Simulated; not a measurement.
# Run report: Si2H7F, nudged elastic band

System: Si2H7F.
Method: RKS PBE-D4/6-31G*.

It belongs to a series of runs on one base structure; here: band between the two ends. Figures and captions count atoms from 1; the log counts them from 0 in places.

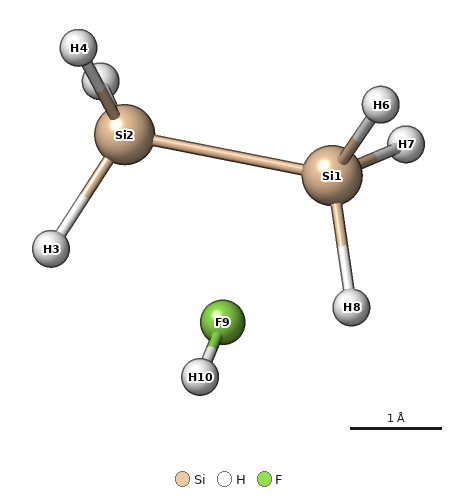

The starting structure (ball-and-stick view, seen at a tilt; atoms are numbered from 1 in the order of the input). Bond lengths as drawn: F–H 0.95 Å, H–Si 1.50 Å and Si–Si 2.35 Å.

### The input
```yaml
crystal:
  periodic: [false, false, false]
  atoms:
    - { symbol: Si, position_ang: [0.264921, -0.061956, 0.090822] }
    - { symbol: Si, position_ang: [0.212969, -0.002532, 2.444076] }
    - { symbol: H, position_ang: [-0.804737, -0.974658, 2.976288] }
    - { symbol: H, position_ang: [1.541255, -0.409885, 3.018701] }
    - { symbol: H, position_ang: [-0.12383, 1.361756, 2.960584] }
    - { symbol: H, position_ang: [1.628202, -0.462175, -0.401066] }
    - { symbol: H, position_ang: [-0.079088, 1.266063, -0.508398] }
    - { symbol: H, position_ang: [-0.7048, -1.085327, -0.433384] }
    - { symbol: F, position_ang: [-2.498977, 0.652968, 1.1936] }
    - { symbol: H, position_ang: [-2.611514, -0.284252, 1.247176] }
basis:
  gaussian: { orbitals: "6-31G*" }
hamiltonian:
  xc: pbe
  dispersion: d4
neb:
  order_check: false
  images: 7
  f_tol: 0.05
  max_iterations: 60
  final_atoms:
    - { symbol: Si, position_ang: [-0.41236083, 0.4205854, -0.7182059] }
    - { symbol: Si, position_ang: [-0.19802452, -0.42574503, 3.24794296] }
    - { symbol: H, position_ang: [-0.2962719, -0.88016979, 4.67302522] }
    - { symbol: H, position_ang: [0.70436789, -1.35166725, 2.49052095] }
    - { symbol: H, position_ang: [0.36353179, 0.96197364, 3.19999014] }
    - { symbol: H, position_ang: [-0.10769025, 1.36125585, 0.40686855] }
    - { symbol: H, position_ang: [0.55581194, 0.64721206, -1.84106631] }
    - { symbol: H, position_ang: [-0.30388181, -0.99245806, -0.23458163] }
    - { symbol: F, position_ang: [-1.92142742, 0.69468847, -1.25875963] }
    - { symbol: H, position_ang: [-1.55965389, -0.43567328, 2.62266464] }
  initial_path:
    images:
      - { positions_ang: [[0.264921, -0.061956, 0.090822], [0.212969, -0.002532, 2.444076], [-0.804737, -0.974658, 2.976288], [1.541255, -0.409885, 3.018701], [-0.12383, 1.361756, 2.960584], [1.628202, -0.462175, -0.401066], [-0.079088, 1.266063, -0.508398], [-0.7048, -1.085327, -0.433384], [-2.498977, 0.652968, 1.1936], [-2.611514, -0.284252, 1.247176]] }
      - { positions_ang: [[0.20063844, -0.04649415, 0.06861422], [0.15767518, 0.0006695, 2.47603703], [-0.93342528, -0.83474583, 2.99543834], [1.40915404, -0.53419172, 3.03137465], [-0.02464284, 1.3610296, 2.98434679], [1.56800697, -0.34175511, -0.41972799], [-0.23317273, 1.24414562, -0.50463875], [-0.69313595, -1.11501886, -0.4459139], [-2.32154894, 0.48327344, 1.04193125], [-2.30514789, -0.21691048, 1.36093735]] }
      - { positions_ang: [[0.13635588, -0.03103229, 0.04640644], [0.10238136, 0.003871, 2.50799806], [-1.06211357, -0.69483367, 3.01458868], [1.27705308, -0.65849845, 3.04404829], [0.07454433, 1.36030321, 3.00810959], [1.50781195, -0.22133523, -0.43838998], [-0.38725747, 1.22222824, -0.5008795], [-0.68147191, -1.14471072, -0.4584438], [-2.14412087, 0.31357888, 0.89026251], [-1.99878178, -0.14956897, 1.4746987]] }
      - { positions_ang: [[0.07207331, -0.01557044, 0.02419867], [0.04708755, 0.0070725, 2.53995909], [-1.19080185, -0.5549215, 3.03373902], [1.14495212, -0.78280517, 3.05672194], [0.17373149, 1.35957681, 3.03187238], [1.44761692, -0.10091534, -0.45705197], [-0.5413422, 1.20031085, -0.49712025], [-0.66980786, -1.17440258, -0.4709737], [-1.96669281, 0.14388432, 0.73859376], [-1.69241567, -0.08222745, 1.58846006]] }
      - { positions_ang: [[0.00779075, -0.00010858, 0.00199089], [-0.00820627, 0.010274, 2.57192013], [-1.31949014, -0.41500933, 3.05288936], [1.01285116, -0.9071119, 3.06939558], [0.27291866, 1.35885041, 3.05563518], [1.38742189, 0.01950454, -0.47571396], [-0.69542693, 1.17839347, -0.493361], [-0.65814382, -1.20409444, -0.4835036], [-1.78926475, -0.02581025, 0.58692501], [-1.38604956, -0.01488594, 1.70222141]] }
      - { positions_ang: [[-0.09724715, 0.10506491, -0.17805831], [-0.05566084, -0.09873076, 2.74092584], [-1.06368558, -0.53129945, 3.45792333], [0.93573034, -1.01825074, 2.92467692], [0.29557194, 1.25963122, 3.09172392], [1.01364386, 0.35494237, -0.25506833], [-0.38261722, 1.04559812, -0.83028732], [-0.56957832, -1.15118534, -0.42127311], [-1.82230541, 0.15431443, 0.12550385], [-1.42945064, -0.12008277, 1.93233222]] }
      - { positions_ang: [[-0.20228504, 0.21023841, -0.35810751], [-0.1031154, -0.20773551, 2.90993154], [-0.80788102, -0.64758956, 3.86295729], [0.85860953, -1.12938957, 2.77995826], [0.31822523, 1.16041203, 3.12781266], [0.63986582, 0.6903802, -0.0344227], [-0.0698075, 0.91280276, -1.16721365], [-0.48101281, -1.09827625, -0.35904262], [-1.85534608, 0.33443911, -0.33591731], [-1.47285172, -0.22527961, 2.16244303]] }
      - { positions_ang: [[-0.30732294, 0.3154119, -0.53815671], [-0.15056996, -0.31674027, 3.07893725], [-0.55207646, -0.76387967, 4.26799126], [0.78148871, -1.24052841, 2.6352396], [0.34087851, 1.06119283, 3.1639014], [0.26608779, 1.02581802, 0.18622293], [0.24300222, 0.78000741, -1.50413998], [-0.39244731, -1.04536715, -0.29681212], [-1.88838675, 0.51456379, -0.79733847], [-1.51625281, -0.33047645, 2.39255384]] }
      - { positions_ang: [[-0.41236083, 0.4205854, -0.7182059], [-0.19802452, -0.42574503, 3.24794296], [-0.2962719, -0.88016979, 4.67302522], [0.70436789, -1.35166725, 2.49052095], [0.36353179, 0.96197364, 3.19999014], [-0.10769025, 1.36125585, 0.40686855], [0.55581194, 0.64721206, -1.84106631], [-0.30388181, -0.99245806, -0.23458163], [-1.92142742, 0.69468847, -1.25875963], [-1.55965389, -0.43567328, 2.62266464]] }
```

Run as:
```bash
dft run input.yaml --threads 1 --pin off --max-ram 2048MiB --backend cpu --events-out ev --progress --plain --runs-dir out
```

### What the program printed
```
Engine: dft, aarch64-unknown-linux-gnu
Functional definition: PBE
  parameter kappa = 0.804
  parameter beta = 0.06672455060314922
  exchange = pbe_x(kappa = kappa, mu = beta*pi^2/3)
  correlation = pbe_c(beta = beta)
860 factors; their error is unknown
mean field evaluation 1: about -18571.2239 eV, gradient 3.0e1 eV
mean field evaluation 2: about -18569.3924 eV, gradient 5.0e1 eV
mean field evaluation 4: about -18573.0913 eV, gradient 8.8e-1 eV
mean field evaluation 8: about -18573.0179 eV, gradient 9.1e-2 eV
mean field -18573.01790064 eV, -682.5458186048 hartree, gradient 2.6e-5 eV, S^2 0.000000; 0 other end points of the search recorded, 0 dependent functions left out
the calculation of the forces begins
reference -18573.01793850 eV, -682.5458199962 hartree; 22, 22 occupied and 45, 45 virtual orbitals, 860 factors
860 factors; their error is unknown
mean field evaluation 16: about -18569.3270 eV, gradient 5.8e1 eV
mean field -18574.20967254 eV, -682.5896154142 hartree, gradient 2.4e-5 eV, S^2 0.000000; 0 other end points of the search recorded, 0 dependent functions left out
[... from here on the field's lines of each further geometry are left out, up to the last ...]
NEB iter   1: max|band force component| = 2.433e1 eV/Å  barrier→ = 10.2723 eV  barrier← = 11.4323 eV  Δτ_max = 0.2000 Å  (205 SCF iters)
NEB iter   2: max|band force component| = 9.026e0 eV/Å  barrier→ = 3.2798 eV  barrier← = 4.4398 eV  Δτ_max = 0.2000 Å  (200 SCF iters)
NEB iter   3: max|band force component| = 4.511e0 eV/Å  barrier→ = 1.5116 eV  barrier← = 2.6717 eV  Δτ_max = 0.2000 Å  (185 SCF iters)
NEB iter   4: max|band force component| = 1.646e0 eV/Å  barrier→ = 1.4926 eV  barrier← = 2.6527 eV  Δτ_max = 0.2000 Å  (180 SCF iters)
NEB iter   5: max|band force component| = 2.192e0 eV/Å  barrier→ = 1.7215 eV  barrier← = 2.8816 eV  Δτ_max = 0.0993 Å  (180 SCF iters)
NEB iter   6: max|band force component| = 2.423e0 eV/Å  barrier→ = 1.6552 eV  barrier← = 2.8152 eV  Δτ_max = 0.0505 Å  (175 SCF iters)
NEB iter   7: max|band force component| = 2.346e0 eV/Å  barrier→ = 1.4599 eV  barrier← = 2.6199 eV  Δτ_max = 0.1029 Å  (173 SCF iters)
NEB iter   8: max|band force component| = 2.262e0 eV/Å  barrier→ = 1.0197 eV  barrier← = 2.1797 eV  Δτ_max = 0.2000 Å  (176 SCF iters)
NEB iter   9: max|band force component| = 2.010e0 eV/Å  barrier→ = 1.0425 eV  barrier← = 2.2025 eV  Δτ_max = 0.1838 Å  (175 SCF iters)
NEB iter  10: max|band force component| = 7.447e-1 eV/Å  barrier→ = 1.0476 eV  barrier← = 2.2076 eV  Δτ_max = 0.2000 Å  (166 SCF iters)
NEB iter  11: max|band force component| = 4.514e-1 eV/Å  barrier→ = 0.9621 eV  barrier← = 2.1221 eV  CI = image 3  Δτ_max = 0.1981 Å  (172 SCF iters)
NEB iter  12: max|band force component| = 9.103e-1 eV/Å  barrier→ = 1.0380 eV  barrier← = 2.1980 eV  CI = image 3  Δτ_max = 0.2000 Å  (168 SCF iters)
NEB iter  13: max|band force component| = 9.196e-1 eV/Å  barrier→ = 1.2528 eV  barrier← = 2.4128 eV  CI = image 3  Δτ_max = 0.2000 Å  (173 SCF iters)
NEB iter  14: max|band force component| = 8.730e-1 eV/Å  barrier→ = 1.4253 eV  barrier← = 2.5853 eV  CI = image 3  Δτ_max = 0.0996 Å  (171 SCF iters)
NEB iter  15: max|band force component| = 8.713e-1 eV/Å  barrier→ = 1.3726 eV  barrier← = 2.5326 eV  CI = image 3  Δτ_max = 0.0839 Å  (166 SCF iters)
NEB iter  16: max|band force component| = 1.937e-1 eV/Å  barrier→ = 1.3439 eV  barrier← = 2.5040 eV  CI = image 3  Δτ_max = 0.0750 Å  (165 SCF iters)
NEB iter  17: max|band force component| = 2.857e-1 eV/Å  barrier→ = 1.3312 eV  barrier← = 2.4912 eV  CI = image 3  Δτ_max = 0.0373 Å  (162 SCF iters)
NEB iter  18: max|band force component| = 1.297e-1 eV/Å  barrier→ = 1.3298 eV  barrier← = 2.4899 eV  CI = image 3  Δτ_max = 0.0246 Å  (165 SCF iters)
NEB iter  19: max|band force component| = 6.924e-2 eV/Å  barrier→ = 1.3294 eV  barrier← = 2.4894 eV  CI = image 3  Δτ_max = 0.0336 Å  (153 SCF iters)
the calculation of the forces begins
reference -18574.20047593 eV, -682.5892774453 hartree; 22, 22 occupied and 45, 45 virtual orbitals, 860 factors
860 factors; their error is unknown
mean field -18571.68194793 eV, -682.4967232483 hartree, gradient 1.1e-5 eV, S^2 0.000000; 1 other end points of the search recorded, 0 dependent functions left out
the calculation of the forces begins
reference -18571.68198648 eV, -682.4967246650 hartree; 22, 22 occupied and 45, 45 virtual orbitals, 860 factors
NEB iter  20: max|band force component| = 3.001e-2 eV/Å  barrier→ = 1.3291 eV  barrier← = 2.4891 eV  CI = image 3  Δτ_max = 0.0000 Å  (321 SCF iters)
```

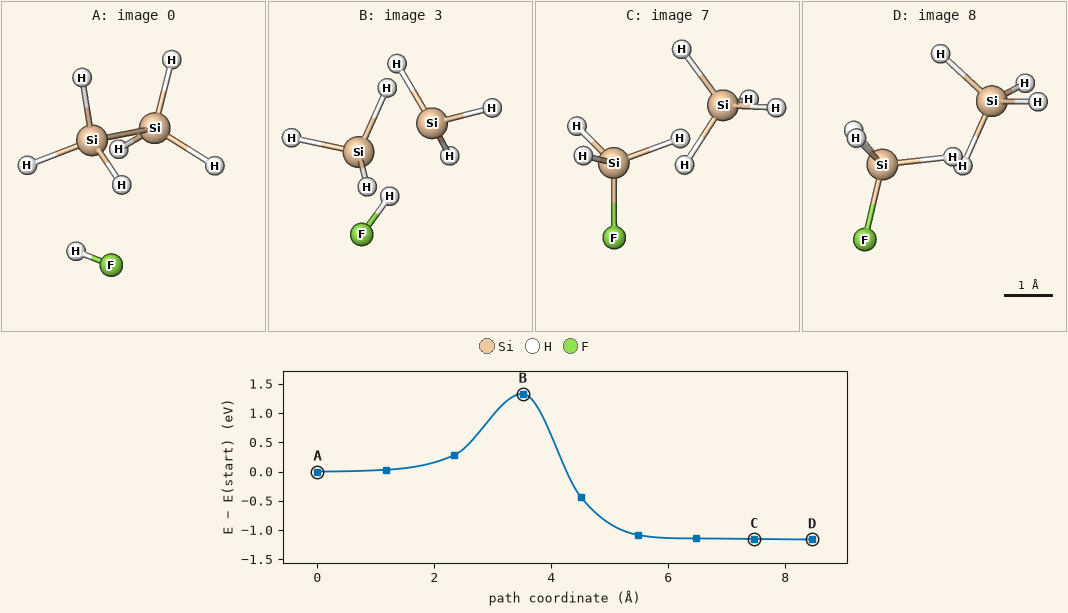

Images of the last band (counted from 0; ball-and-stick, seen at a tilt) above the energy along the path; the line is a cubic interpolation that uses the forces. The highest image is number 3, 1.329 eV above the start and 2.489 eV above the end (the climbing image); the end lies 1.160 eV below the start. The path is 8.45 Å long. The band converged in 20 iterations.

```
Total energy: -18571.85683388 eV, -682.5031501883 hartree
Atom 0 at    -0.273228     0.054734     0.013542 Å, force    -0.022526     0.005168     0.030699 eV/Å
Atom 1 at    -0.067383    -0.042759     2.606933 Å, force     0.001131    -0.004824    -0.015746 eV/Å
Atom 2 at    -1.038549    -0.301294     3.732410 Å, force    -0.001695     0.000247     0.003215 eV/Å
Atom 3 at     0.938181    -1.153609     2.601216 Å, force    -0.001648    -0.001889     0.002355 eV/Å
Atom 4 at     0.607323     1.267747     2.873812 Å, force    -0.001760     0.000489    -0.006094 eV/Å
Atom 5 at     1.184118     0.346129     0.329746 Å, force     0.014349    -0.001487    -0.006605 eV/Å
Atom 6 at    -0.580634     1.131078    -0.980314 Å, force     0.003616     0.001877     0.003154 eV/Å
Atom 7 at    -0.272662    -1.339129    -0.521204 Å, force     0.001027     0.003412     0.003202 eV/Å
Atom 8 at    -2.171632     0.070376     0.491448 Å, force    -0.008915    -0.011205    -0.012373 eV/Å
Atom 9 at    -1.501133    -0.033273     1.440811 Å, force     0.016420     0.008212    -0.001808 eV/Å
Dipole moment:     0.090662    -0.014470     0.058246 e Å
this run last wrote the band of iteration 20 to [file]
```

### The last band as extended XYZ (Å, eV, eV/Å)
```
10
Properties=species:S:1:pos:R:3:forces:R:3 image=0 energy=-18573.18590
Si    0.2649   -0.0620    0.0908    0.0005  -0.0005   0.0006
Si    0.2130   -0.0025    2.4441   -0.0006   0.0000   0.0002
H    -0.8047   -0.9747    2.9763    0.0006  -0.0001  -0.0002
H     1.5413   -0.4099    3.0187    0.0000   0.0006  -0.0003
H    -0.1238    1.3618    2.9606    0.0000  -0.0004   0.0002
H     1.6282   -0.4622   -0.4011   -0.0008  -0.0002  -0.0003
H    -0.0791    1.2661   -0.5084    0.0005   0.0002   0.0000
H    -0.7048   -1.0853   -0.4334   -0.0002   0.0006   0.0005
F    -2.4990    0.6530    1.1936    0.0001   0.0005  -0.0006
H    -2.6115   -0.2843    1.2472   -0.0001  -0.0007  -0.0001
10
Properties=species:S:1:pos:R:3:forces:R:3 image=1 energy=-18573.15572
Si    0.2652   -0.0325    0.0623    0.0126  -0.0038  -0.0030
Si    0.2025   -0.0017    2.4112    0.0045  -0.0005  -0.0019
H    -1.0851   -0.5692    2.9616    0.0023  -0.0208  -0.0191
H     1.2969   -0.8516    2.9890    0.0156   0.0162   0.0120
H     0.3288    1.3918    2.9478   -0.0238   0.0064   0.0000
H     1.7082   -0.0617   -0.3577    0.0100  -0.0158  -0.0175
H    -0.3798    1.1744   -0.5389    0.0118   0.0019   0.0076
H    -0.3950   -1.2750   -0.4583   -0.0051   0.0017  -0.0002
F    -2.6534    0.4553    0.9731   -0.0032   0.0209   0.0186
H    -2.4639   -0.2298    1.5983   -0.0247  -0.0062   0.0035
10
Properties=species:S:1:pos:R:3:forces:R:3 image=2 energy=-18572.90523
Si    0.0647    0.0387    0.0988    0.1747   0.0001   0.0373
Si    0.1227    0.0134    2.4671    0.0883   0.0219  -0.0637
H    -1.1281   -0.2169    3.2921   -0.0550   0.0248  -0.2182
H     1.0330   -1.1358    2.7758    0.0462   0.0121   0.0879
H     0.7136    1.3006    2.9505    0.0337   0.0150   0.0472
H     1.5459    0.2175   -0.0570    0.1764  -0.0484  -0.1802
H    -0.5874    1.1471   -0.6641    0.0006   0.0170   0.1577
H    -0.3022   -1.3028   -0.4568    0.0045   0.0260   0.0264
F    -2.5711    0.0243    0.6909   -0.1933  -0.0332   0.0867
H    -2.0667   -0.0861    1.4913   -0.2763  -0.0353   0.0191
10
Properties=species:S:1:pos:R:3:forces:R:3 image=3 energy=-18571.85679
Si   -0.2732    0.0547    0.0135   -0.0225   0.0052   0.0307
Si   -0.0674   -0.0428    2.6069    0.0011  -0.0048  -0.0157
H    -1.0385   -0.3013    3.7324   -0.0017   0.0002   0.0032
H     0.9382   -1.1536    2.6012   -0.0016  -0.0019   0.0024
H     0.6073    1.2677    2.8738   -0.0018   0.0005  -0.0061
H     1.1841    0.3461    0.3297    0.0143  -0.0015  -0.0066
H    -0.5806    1.1311   -0.9803    0.0036   0.0019   0.0032
H    -0.2727   -1.3391   -0.5212    0.0010   0.0034   0.0032
F    -2.1716    0.0704    0.4914   -0.0089  -0.0112  -0.0124
H    -1.5011   -0.0333    1.4408    0.0164   0.0082  -0.0018
10
Properties=species:S:1:pos:R:3:forces:R:3 image=4 energy=-18573.61373
Si   -0.4283    0.0796   -0.2931   -0.2241   0.0318  -0.4190
Si   -0.1488   -0.0895    2.8386   -0.0884  -0.0676   0.3170
H    -0.9655   -0.3498    4.0535    0.1424  -0.0452   0.4535
H     0.8965   -1.1451    2.6365   -0.0558  -0.0089   0.0272
H     0.5134    1.2546    2.9017   -0.0753  -0.0312   0.0190
H     0.8268    0.4338    0.4879   -0.5013   0.0869   0.1848
H    -0.4375    1.1120   -1.3536    0.1796  -0.0227  -0.5123
H    -0.2173   -1.3495   -0.6662    0.0177  -0.0205  -0.1984
F    -2.0032    0.1903    0.2001    0.2048   0.1972  -0.3641
H    -1.2117   -0.1364    1.7832    0.4004  -0.1199   0.4922
10
Properties=species:S:1:pos:R:3:forces:R:3 image=5 energy=-18574.27085
Si   -0.4067    0.1803   -0.5745    0.0015   0.0113  -0.0656
Si   -0.2025   -0.1887    3.0869   -0.0078  -0.0148   0.0564
H    -0.7849   -0.4819    4.4333    0.0468  -0.0146   0.0869
H     0.8617   -1.1921    2.7566   -0.0030  -0.0045   0.0265
H     0.3983    1.1843    3.0724   -0.0163  -0.0084   0.0280
H     0.5982    0.6008    0.4568   -0.0523   0.0326  -0.0148
H    -0.2251    1.0433   -1.7812    0.0378  -0.0254  -0.0976
H    -0.1903   -1.2672   -0.8925   -0.0006   0.0080  -0.0423
F    -1.9297    0.3913   -0.0426    0.0078   0.0422  -0.0494
H    -1.2946   -0.2700    2.0732   -0.0139  -0.0263   0.0718
10
Properties=species:S:1:pos:R:3:forces:R:3 image=6 energy=-18574.32884
Si   -0.3741    0.2532   -0.7777   -0.0002  -0.0016   0.0003
Si   -0.2392   -0.2623    3.2893    0.0010  -0.0008  -0.0010
H    -0.7921   -0.7707    4.5860    0.0007   0.0008  -0.0025
H     0.9149   -1.1223    2.8707   -0.0017  -0.0014  -0.0034
H     0.2308    1.1496    3.4629    0.0025  -0.0012  -0.0022
H     0.6641    0.7959    0.1578   -0.0031   0.0036   0.0035
H    -0.1172    0.7763   -2.1590    0.0020  -0.0015   0.0026
H    -0.3081   -1.2438   -0.7861    0.0022   0.0004   0.0051
F    -1.8500    0.7306   -0.2939   -0.0028   0.0008  -0.0027
H    -1.3046   -0.3065    2.2383   -0.0007   0.0010   0.0003
10
Properties=species:S:1:pos:R:3:forces:R:3 image=7 energy=-18574.33936
Si   -0.3874    0.3387   -0.7143   -0.0020  -0.0006   0.0006
Si   -0.2232   -0.3466    3.2354    0.0014  -0.0010   0.0000
H    -0.6065   -0.8374    4.5983    0.0027  -0.0002  -0.0008
H     0.8305   -1.2425    2.6592   -0.0016  -0.0007  -0.0027
H     0.3112    1.0490    3.3359    0.0015  -0.0012  -0.0015
H     0.3110    1.1540    0.3310   -0.0033   0.0040   0.0025
H     0.2155    0.6314   -2.0554    0.0037  -0.0027   0.0012
H    -0.2331   -1.1172   -0.3989   -0.0001   0.0019   0.0049
F    -1.9653    0.7267   -0.7478   -0.0003   0.0001  -0.0050
H    -1.4283   -0.3561    2.3449   -0.0019   0.0003   0.0009
10
Properties=species:S:1:pos:R:3:forces:R:3 image=8 energy=-18574.34592
Si   -0.4124    0.4206   -0.7182   -0.0018  -0.0061  -0.0042
Si   -0.1980   -0.4257    3.2479   -0.0018  -0.0065  -0.0005
H    -0.2963   -0.8802    4.6730    0.0009   0.0055  -0.0085
H     0.7044   -1.3517    2.4905   -0.0014   0.0025   0.0016
H     0.3635    0.9620    3.2000   -0.0015  -0.0012   0.0035
H    -0.1077    1.3613    0.4069    0.0020   0.0018  -0.0038
H     0.5558    0.6472   -1.8411   -0.0061   0.0001   0.0102
H    -0.3039   -0.9925   -0.2346   -0.0002   0.0032  -0.0033
F    -1.9214    0.6947   -1.2588    0.0061   0.0006   0.0009
H    -1.5597   -0.4357    2.6227    0.0038   0.0001   0.0039
```

### Results in brief

```tsv
quantity	value
outcome	converged
highest image above the start	1.329 eV
highest image above the end	2.489 eV
hardware	1 thread of Arm Neoverse V2, 24 GiB of memory available, shared host
wall time	4 min
peak memory	0.12 GiB
```

### Remarks

Whether the highest image is a saddle point, and of what order, was not checked.
